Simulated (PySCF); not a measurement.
# C6H10AlNS (SMILES CC[S][AlH][n]1cccc1): what the fields show

```xyz
19

C     3.5893   -0.2925    0.5184
C     3.0317    0.8336   -0.3281
S     1.5323    1.5870    0.4455
Al    0.1636    0.0632   -0.3265
N    -1.5952   -0.0444    0.1199
C    -2.4256   -1.0609   -0.3027
C    -3.6845   -0.8498    0.1716
C    -3.6483    0.3493    0.9225
C    -2.3689    0.8147    0.8731
H     3.8214    0.0611    1.5201
H     4.4969   -0.6865    0.0643
H     2.8562   -1.0997    0.5977
H     2.7650    0.4700   -1.3258
H     3.7457    1.6494   -0.4261
H     0.6930   -0.9539   -1.3424
H    -2.0327   -1.8554   -0.9132
H    -4.5435   -1.4722    0.0101
H    -4.4765    0.8019    1.4325
H    -1.9298    1.6941    1.3119
```

Geometry: GFN2-xTB.

The calculation used PBE0/pcSseg-1, SCF density, gas phase, non-relativistic in PySCF.

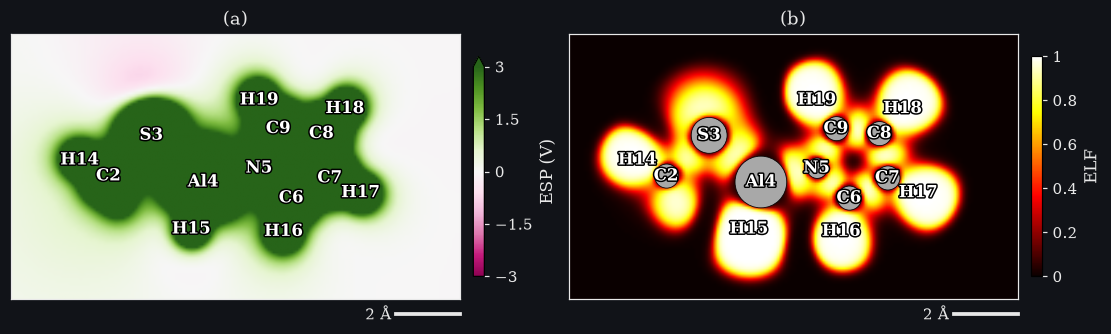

Figure 1. (a) electrostatic potential; (b) ELF on the plane of atoms N5, C9 and C8. Grey discs cover the atomic cores in the ELF map.

Q: What do the fields say about this system?

A:
- The section cuts through C, S, Al, N and H sites.
- C–C (1.36 Å): the ELF peaks at about 0.95 between the atoms (a covalent bond).
- C–N (1.38 Å): the ELF peaks at about 0.90 between the atoms; a covalent bond.
- Al–N (1.82 Å): the ELF peaks at about 0.95 in the valence shell of N, 0.6 Å from its nucleus, and is about 0.70 at the midpoint.
- C–S (1.85 Å): the ELF peaks at about 0.90 between the atoms: a covalent bond.
- Al–S (2.19 Å): the ELF peaks at about 0.90 in the valence shell of S, 1.0 Å from its nucleus, and is about 0.90 at the midpoint.
- The ELF also peaks beside S3, away from the bonds: lone-pair regions.
- In this plane, outside the dense part of the molecule, the potential is most negative (−0.7 V) near S3.

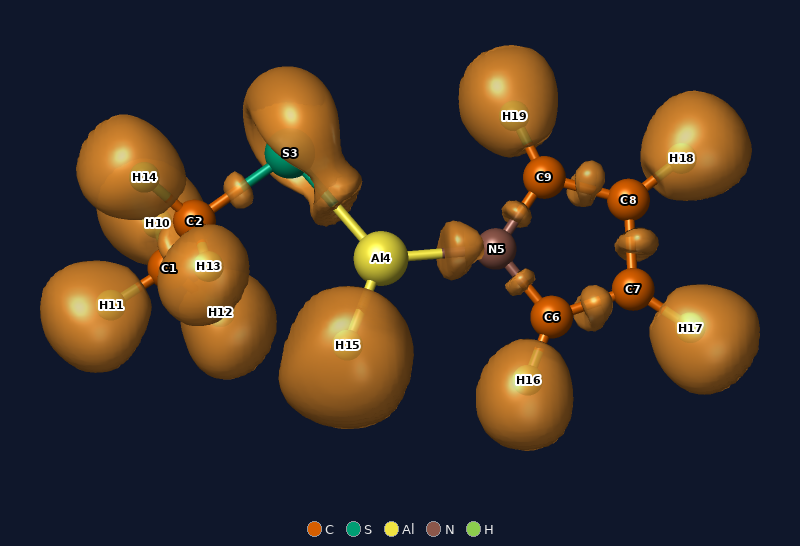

Figure 2. Isosurface of the ELF at 0.85 (orange), seen across its widest extent. Core shells and regions of very low density are left out.

Q: Identify the bonds, lone pairs and shells in this picture.

A: At this value the surface marks out four regions between bonded C–C atoms (shared pairs), two regions between bonded C–N atoms (shared pairs), one region between bonded C–S atoms (shared pairs), ten regions around hydrogen nuclei, one lobe of the valence shell of N pointing towards Al and one region on S in which the atom's valence shell and bonds are merged.

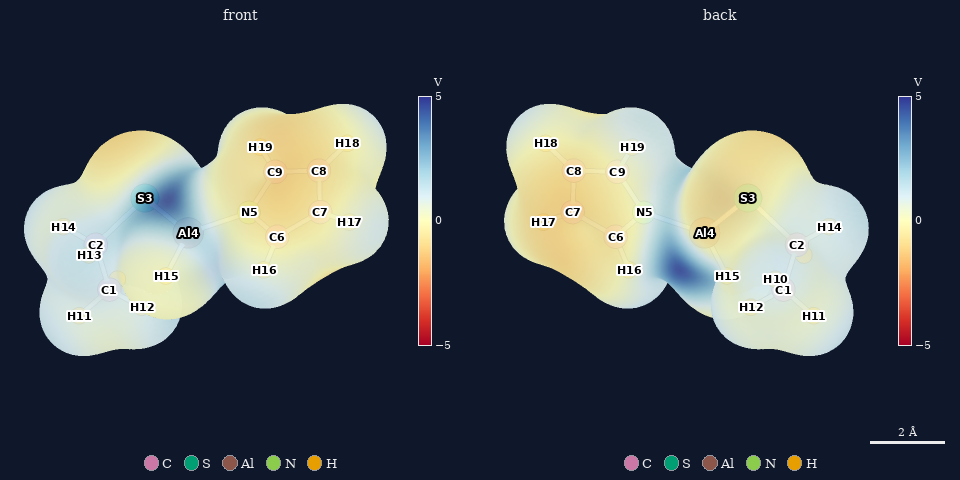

Figure 3. The electrostatic potential painted on the density surface at 0.004 e/bohr³, seen from the front and from behind; red is negative and blue positive.

Q: Describe the electrostatic potential map.

A: The most negative region (about −1.1 V) lies over the π face of C6, C7, C8 and C9, the most positive (about +4.2 V) over Al4.

Q: How polar is the molecule by this calculation?

A: Its dipole moment is 2.66 D.

The PBE0/pcSseg-1 NMR shielding run behind this (19 atoms in its input) needed 55 s (wall time) on one thread of Arm Neoverse V1, with a peak memory of 1 GiB. The host was shared with other jobs, which can slow a run.
